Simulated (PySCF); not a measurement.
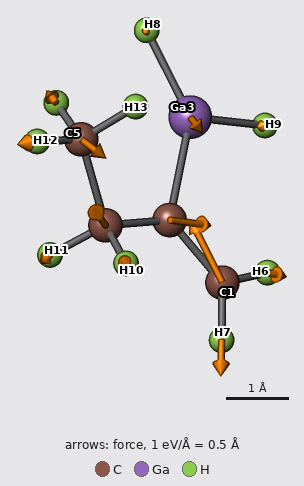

Starting geometry of C4H9Ga with the computed forces as orange arrows. A ball-and-stick model, seen from a free direction.

The start comes from GFN2-xTB. Its atoms were then displaced at random by about 0.01 Å.

Computed with PySCF, PBE0-D3(BJ)/def2-SVP geometry optimisation, gas phase. 

**What follows when this structure is relaxed?**

It isn't relaxed: the largest force vector, on a C atom, is 2.34 eV/Å. The final displacements have little in common with the starting forces (cosine between the two patterns 0.05). Over 9 geometry steps the energy falls by 0.260 eV. The atom that moves furthest after the best rigid fit is an H atom (0.88 Å). By element the largest moves are H 0.88 Å, Ga 0.38 Å, C 0.33 Å. Near-neighbour distances that change, for instance: C–Ga 2.019 → 1.963 Å, C–C 1.466 → 1.506 Å, C–H 1.062 → 1.100 Å, Ga–H 1.610 → 1.573 Å. Among the angles between lasting bonds that change: C–Ga–H 131.1° → 121.6°, H–Ga–H 115.0° → 120.8°, C–C–H 118.3° → 122.2°. Among other motions, groups turn about C–C by about 40°. The run took 72 s on 1 thread of Arm Neoverse V2 (shared host).
